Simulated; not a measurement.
# Single-point calculation of PbIF

- system: PbIF (P4/nmm, 6 atoms in the cell)
- method: DFT, LDA, all-electron LAPW, scalar-relativistic, no spin polarisation

It belongs to a series of runs on one base structure; here: product, LAPW.

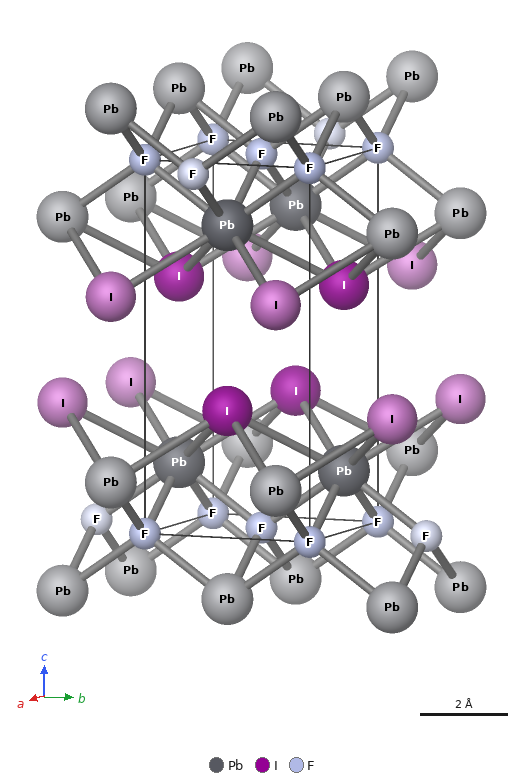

The structure as given in the input (ball-and-stick view of the cell of the calculation, seen slightly off an axis; neighbours outside the cell are drawn fainter). Near neighbours in the crystal (not all of them lie inside the picture): Pb has 4 F at 2.51 Å and 4 I at 3.29 Å; I has 4 Pb at 3.29 Å; F has 4 Pb at 2.51 Å.

## Key numbers

| quantity | value |
| --- | --- |
| outcome | converged |
| space group (tolerance 0.01 Å) | P4/nmm (129) |
| electrons in bands (core shells apart) | 156 |
| free energy | −1527907.2773 eV |
| Fermi energy | 11.108 eV |
| gap on the k-point mesh | 1.71 eV |
| pressure | 0.02 GPa |
| largest force (length of the vector) | 0.003 eV/Å |
| hardware | 2 threads of AMD EPYC (Zen 3), 24 GiB of memory available, shared host |
| wall time | 38 s (CPU time 75 s) |
| peak memory | 0.87 GiB |

## Remarks

Spin–orbit coupling is left out, which matters for Pb.

## Input
```yaml
crystal:
  lattice:
    - [4.1259255493, 0.0, 0.0]
    - [0.0, 4.1259255493, 0.0]
    - [0.0, 0.0, 8.7121982579]
  atoms:
    - { symbol: Pb, position: [0.5, 0.0, 0.1638496783] }
    - { symbol: Pb, position: [0.0, 0.5, 0.8361503217] }
    - { symbol: I, position: [0.5, 0.0, 0.6606537244] }
    - { symbol: I, position: [0.0, 0.5, 0.3393462756] }
    - { symbol: F, position: [0.0, 0.0, 0.0] }
    - { symbol: F, position: [0.5, 0.5, 0.0] }
kpoints:
  mp_grid: { grid: [6, 6, 3] }
scf:
  occupations: { method: fermi_dirac, width: 0.02 }
hamiltonian:
  xc: lda
  pseudopotentials: { kind: all_electron, lapw: { basis_error: 0.0005 } }
output:
  forces: true
  stress: true
  eigenvalues: true
```

Command:
```bash
dft run input.yaml --threads 2 --pin off --max-ram 5120MiB --backend cpu --events-out ev --progress --plain --runs-dir out
```

## Log
```
LAPW: plane waves up to 8.809 Å⁻¹, error target 5.0e-4 eV per atom; small_component_spin mean_spin; F in spheres of 1.124 Å, 7 of its electrons in bands, Dirac shells []; I in spheres of 1.384 Å, 25 of its electrons in bands, Dirac shells []; Pb in spheres of 1.384 Å, 46 of its electrons in bands, Dirac shells [] (how accurate: hamiltonian.pseudopotentials.lapw.basis_error, Limitations)
Engine: dft, x86_64-unknown-linux-gnu
Pseudopotentials: kind: all_electron
Pseudopotential: Pb, LAPW, valence charge 46, lapw/all_electron/scalar/gaussian/Pb, Koelling and Harmon's equation, gaussian nucleus
Pseudopotential: I, LAPW, valence charge 25, lapw/all_electron/scalar/gaussian/I, Koelling and Harmon's equation, gaussian nucleus
Pseudopotential: F, LAPW, valence charge 7, lapw/all_electron/scalar/gaussian/F, Koelling and Harmon's equation, gaussian nucleus
Functional definition: SPW92
  exchange = slater_x
  correlation = pw_c
Crystal: 6 atoms, lattice volume = 148.310 Å³
Basis set: ecut = 295.6365053903817 eV, 1709 PW (Γ), exchange–correlation at level 2
Bands: 94, of which v1, the nominal top of the filled ones, is band 78 counted from 1 (77 counted from 0)
Symmetry: 16 space group operations
Space group: P4/nmm (ITA 129), of the structure as read, at distance tolerance 5.3e-5 Å
k-points: 20 of 108
Non-local potential: Pb, projectors of the file, none
Non-local potential: I, projectors of the file, none
Non-local potential: F, projectors of the file, none
Initial density: superposition of atomic densities (chi_scale 0.1, normalization cell, long waves 46 % of neutral atoms (reshape's long-wave potential 1.46 eV rms, cloud 2.03 Å wide))
Initial wavefunctions: plane waves of lowest kinetic energy (no species holds an atomic orbital)
Functional: x = slater, c = lda
iter 1 solved again at ethr=1.56e-3 eV; its pass at ethr=1.00e-1 eV (dr2=2.43e0 eV) is discarded
SCF iter   1: F=—  HF=-1527909.182807 eV  |F-HF|=—  |Δ(HF+E_count)|=         —  Δρ=3.13e-2  dr2=2.43e0  ethr=1.56e-3  ⟨swp⟩=2.0  Hψ=11340  notcnv=0
preconditioner: auto → Resta (q_TF=auto, 2.751 Å⁻¹)  ε∞=2.7  [insulator: Δε(μ)=1.993 eV  Ē_g=16.767 eV  σ=0.020 eV  W_gap=1.00  n_scr=54 (ndim 8)  ℏωp=22.0 eV  f_vac=0.144  D(μ)=0.00/eV (n_scr^D=0)  ε∞_Penn≈2.7]
SCF iter   2: F=—  HF=-1527907.777748 eV  |F-HF|=—  |Δ(HF+E_count)|=    1.41e0  Δρ=9.21e-3  dr2=5.30e-1  ethr=1.56e-3  ⟨swp⟩=3.1  Hψ=5849  notcnv=0  defer=2
SCF iter   3: F=—  HF=-1527907.373445 eV  |F-HF|=—  |Δ(HF+E_count)|=   4.04e-1  Δρ=1.06e-2  dr2=3.00e-1  ethr=3.40e-4  ⟨swp⟩=3.0  Hψ=5931  notcnv=0
SCF iter   4: F=—  HF=-1527907.285974 eV  |F-HF|=—  |Δ(HF+E_count)|=         —  Δρ=3.50e-3  dr2=4.46e-2  ethr=1.92e-4  ⟨swp⟩=2.6  Hψ=5499  notcnv=0
the basis was enlarged: its passes take 260.9 KiB over the memory plan, 2 of 2 planned eigensolver slots
iter 5 solved again at ethr=4.70e-7 eV; its pass at ethr=2.86e-5 eV (dr2=7.34e-4 eV) is discarded
SCF iter   5: F=—  HF=-1527907.278356 eV  |F-HF|=—  |Δ(HF+E_count)|=   7.62e-3  Δρ=7.23e-4  dr2=7.34e-4  ethr=4.70e-7  ⟨swp⟩=2.0  Hψ=9521  notcnv=0
SCF iter   6: F=—  HF=-1527907.277500 eV  |F-HF|=—  |Δ(HF+E_count)|=   8.56e-4  Δρ=3.12e-4  dr2=2.73e-4  ethr=4.70e-7  ⟨swp⟩=3.0  Hψ=5638  notcnv=0
SCF iter   7: F=—  HF=-1527907.277368 eV  |F-HF|=—  |Δ(HF+E_count)|=   1.32e-4  Δρ=1.14e-4  dr2=4.45e-5  ethr=1.75e-7  ⟨swp⟩=2.0  Hψ=5380  notcnv=0
SCF iter   8: F=—  HF=-1527907.277350 eV  |F-HF|=—  |Δ(HF+E_count)|=   1.81e-5  Δρ=3.20e-5  dr2=2.53e-6  ethr=2.85e-8  ⟨swp⟩=2.4  Hψ=5393  notcnv=0
SCF iter   9: F=—  HF=-1527907.277350 eV  |F-HF|=—  |Δ(HF+E_count)|=   4.10e-7  Δρ=1.94e-5  dr2=1.41e-6  ethr=1.62e-9  ⟨swp⟩=3.0  Hψ=5513  notcnv=0
SCF iter  10: F=—  HF=-1527907.277349 eV  |F-HF|=—  |Δ(HF+E_count)|=   5.83e-7  Δρ=6.87e-6  dr2=1.70e-7  ethr=9.01e-10  ⟨swp⟩=2.0  Hψ=5380  notcnv=0
SCF iter  11: F=-1527907.277349 eV  HF=-1527907.277349 eV  |F-HF|=4.89e-9  |Δ(HF+E_count)|=   7.31e-8  Δρ=1.12e-6  dr2=3.63e-9  ethr=1.09e-10  ⟨swp⟩=2.8  Hψ=5413  notcnv=0
SCF 1 converged in 11 iterations: F = -1527907.277349 eV  dr2 = 3.63e-9
```

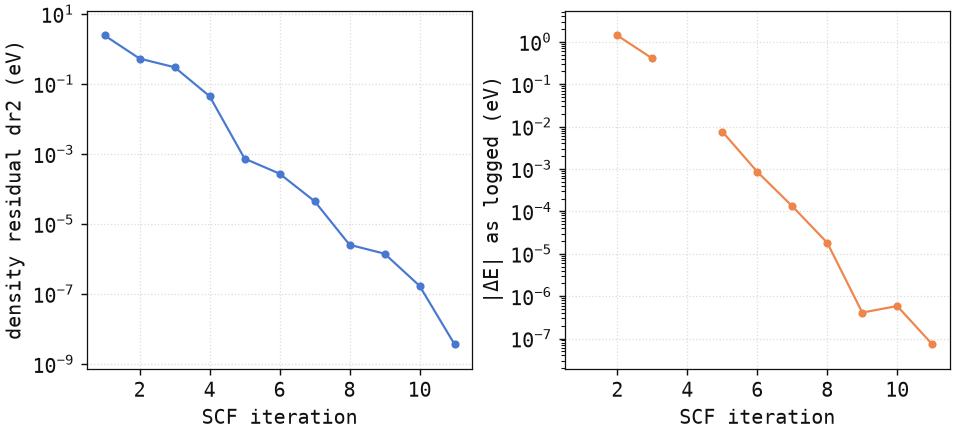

Convergence of the self-consistent field: density residual dr2 and size of the energy change against the SCF iteration. The residual falls at every step.

```
SCF converged after 11 iterations
Free energy (F): -1527907.277349 eV
Harris-Foulkes:  -1527907.277349 eV  (|F-HF|=4.89e-9)
Internal energy: -1527907.277349 eV  (E = F + TS)
E sigma→0 (E₀):  -1527907.277349 eV
Fermi energy:    11.108453 eV
--- Per-component energies (eV) ---
  E_band       = -14994.930780
  E_kinetic    = 1723714.752789
  E_xc         = -30647.412466
  E_electrostatic = -3220974.617672  (all electrons and nuclei)
  E_smearing   = -0.000000  (= −TS)
  E_closure    = 0.000000  (closes the sum)
  E_atoms      = -1527881.127183  (free atoms, spherical and without spin; not in F)
  Σ components = -1527907.277349   (vs F -1527907.277349, Δ=0.00e0)
  Basis errors (estimates in eV, not in F): energy 1.6e-4 per atom: plane waves 1.5e-4 (8.5e-5 summed), levels above the bands 6.9e-224, relativity 6.2e-9, radial functions 1.8e-5, core shells 1.7e-8; eigenvalues (radial functions only) 1.1e-4; not estimated: angular momenta, meshes, grids; target (lapw.basis_error) 5.0e-4; muffin-tin radii F 1.124 Å, I 1.384 Å, Pb 1.384 Å
--- Forces (eV/Å), atoms counted from 1 ---
  atom   1  Pb    -0.00000000     0.00000000    -0.00099327
  atom   2  Pb     0.00000000     0.00000000     0.00099327
  atom   3  I     -0.00000000     0.00000000    -0.00315479
  atom   4  I      0.00000000     0.00000000     0.00315479
  atom   5  F      0.00000000     0.00000000    -0.00000000
  atom   6  F      0.00000000     0.00000000     0.00000000
  max |Σ_I F_I| component: 1.39e-17 eV/Å
--- Stress (GPa, compression-positive) ---
        0.032385       0.000000      -0.000000
        0.000000       0.032385      -0.000000
       -0.000000      -0.000000       0.008984
  P = ⅓ Tr σ = 0.0246 GPa (0.246 kbar)
--- Band table (eV; the first three rows and the last of 20) ---
  k-point 0: bands = ["-385.7483", "-385.7483", "-385.7433", "-385.7433", "-385.7433", "-385.7433", "-385.7411", "-385.7411", "-385.7400", "-385.7400", "-163.1894", "-163.1894", "-128.5469", "-128.5469", "-117.6784", "-117.6784", "-117.6765", "-117.6765", "-117.6765", "-117.6765", "-117.6725", "-117.6725", "-117.6718", "-117.6718", "-117.6706", "-117.6706", "-117.6706", "-117.6706", "-110.3912", "-110.3912", "-110.3912", "-110.3912", "-110.3668", "-110.3668", "-70.2684", "-70.2683", "-70.2420", "-70.2420", "-70.2420", "-70.2420", "-33.4829", "-33.4825", "-33.4809", "-33.4806", "-33.4606", "-33.4606", "-33.4598", "-33.4598", "-33.4529", "-33.4526", "-12.4660", "-12.0200", "-5.7995", "-5.7995", "-5.7956", "-5.7878", "-5.7548", "-5.7355", "-5.7355", "-5.7170", "-5.6989", "-5.6221", "-2.0206", "-1.6647", "2.5582", "3.6274", "4.9567", "4.9567", "6.1511", "6.4165", "6.4165", "7.2801", "8.5090", "9.0525", "9.0525", "9.4099", "9.4099", "10.0024", "12.3304", "13.6268", "15.5034", "15.5034", "15.6822", "15.7725", "15.7725", "16.8214", "17.5284", "18.5148", "20.5475", "20.5475", "20.8392", "21.4949", "22.0281", "22.2994"]
  k-point 1: bands = ["-385.7483", "-385.7483", "-385.7433", "-385.7433", "-385.7433", "-385.7433", "-385.7411", "-385.7411", "-385.7400", "-385.7400", "-163.1894", "-163.1894", "-128.5469", "-128.5469", "-117.6784", "-117.6784", "-117.6765", "-117.6765", "-117.6765", "-117.6765", "-117.6725", "-117.6725", "-117.6718", "-117.6718", "-117.6706", "-117.6706", "-117.6706", "-117.6706", "-110.3912", "-110.3912", "-110.3912", "-110.3912", "-110.3668", "-110.3668", "-70.2684", "-70.2683", "-70.2420", "-70.2420", "-70.2420", "-70.2420", "-33.4829", "-33.4825", "-33.4809", "-33.4806", "-33.4606", "-33.4606", "-33.4598", "-33.4598", "-33.4529", "-33.4526", "-12.4660", "-12.0200", "-5.7994", "-5.7994", "-5.7956", "-5.7875", "-5.7550", "-5.7356", "-5.7356", "-5.7170", "-5.6989", "-5.6221", "-2.0594", "-1.6159", "2.5040", "3.6725", "4.9594", "4.9594", "6.1511", "6.4160", "6.4160", "7.3284", "8.3960", "8.9236", "8.9236", "9.5609", "9.5609", "10.2517", "11.9651", "13.6370", "15.2560", "15.2560", "15.7809", "15.9818", "15.9818", "16.6348", "17.8228", "19.7583", "19.8466", "20.5922", "20.5922", "21.2328", "21.5345", "22.1856"]
  k-point 2: bands = ["-385.7483", "-385.7483", "-385.7433", "-385.7433", "-385.7433", "-385.7433", "-385.7411", "-385.7411", "-385.7400", "-385.7400", "-163.1894", "-163.1894", "-128.5469", "-128.5469", "-117.6784", "-117.6784", "-117.6765", "-117.6765", "-117.6765", "-117.6765", "-117.6725", "-117.6725", "-117.6718", "-117.6718", "-117.6706", "-117.6706", "-117.6706", "-117.6706", "-110.3912", "-110.3912", "-110.3912", "-110.3912", "-110.3668", "-110.3668", "-70.2684", "-70.2683", "-70.2421", "-70.2420", "-70.2420", "-70.2420", "-33.4829", "-33.4826", "-33.4807", "-33.4805", "-33.4606", "-33.4605", "-33.4599", "-33.4598", "-33.4528", "-33.4526", "-12.4344", "-12.0482", "-5.8014", "-5.7958", "-5.7847", "-5.7766", "-5.7516", "-5.7457", "-5.7264", "-5.7144", "-5.7043", "-5.6144", "-1.8935", "-1.5617", "2.4070", "3.3632", "4.9997", "5.0575", "6.0137", "6.3194", "6.4787", "7.0035", "7.8944", "9.0070", "9.1814", "9.5314", "9.8097", "9.8399", "12.9589", "13.9445", "14.6211", "15.1763", "15.3396", "15.5937", "16.5790", "17.4422", "17.5449", "19.1976", "19.5427", "19.6168", "20.9313", "20.9433", "21.7326", "21.8840"]
  k-point 19: bands = ["-385.7483", "-385.7483", "-385.7433", "-385.7433", "-385.7433", "-385.7433", "-385.7411", "-385.7411", "-385.7400", "-385.7400", "-163.1894", "-163.1894", "-128.5469", "-128.5469", "-117.6784", "-117.6784", "-117.6765", "-117.6765", "-117.6765", "-117.6765", "-117.6725", "-117.6725", "-117.6718", "-117.6718", "-117.6706", "-117.6706", "-117.6706", "-117.6706", "-110.3912", "-110.3912", "-110.3912", "-110.3912", "-110.3668", "-110.3668", "-70.2684", "-70.2684", "-70.2421", "-70.2421", "-70.2421", "-70.2421", "-33.4831", "-33.4831", "-33.4793", "-33.4793", "-33.4608", "-33.4608", "-33.4598", "-33.4598", "-33.4523", "-33.4523", "-12.2219", "-12.2219", "-5.7885", "-5.7885", "-5.7437", "-5.7437", "-5.7254", "-5.7254", "-5.6940", "-5.6940", "-5.6492", "-5.6492", "-1.0063", "-1.0063", "2.1460", "2.1460", "5.0483", "5.0483", "6.4273", "6.4273", "6.6678", "6.6678", "7.2539", "7.2539", "7.8892", "7.8892", "9.1495", "9.1495", "13.5494", "13.5494", "14.0333", "14.0333", "14.8537", "14.8537", "18.8358", "18.8358", "19.9634", "19.9634", "21.2129", "21.2129", "22.4799", "22.4799", "23.3270", "23.3270"]
```

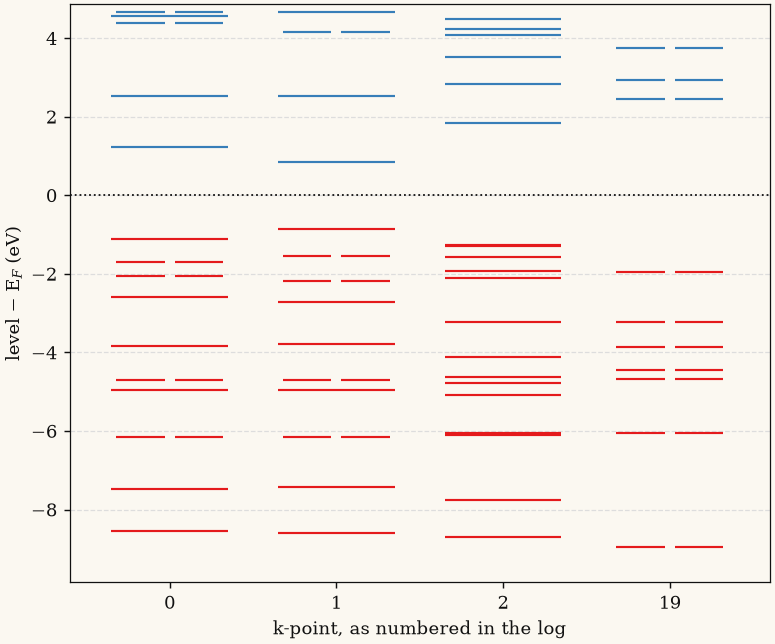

Kohn–Sham levels near the Fermi level (dotted) at the few k-points that the log prints; levels within 0.02 eV of each other stand side by side. Among these points the highest filled and lowest empty levels are 1.71 eV apart, which is the gap on the mesh.
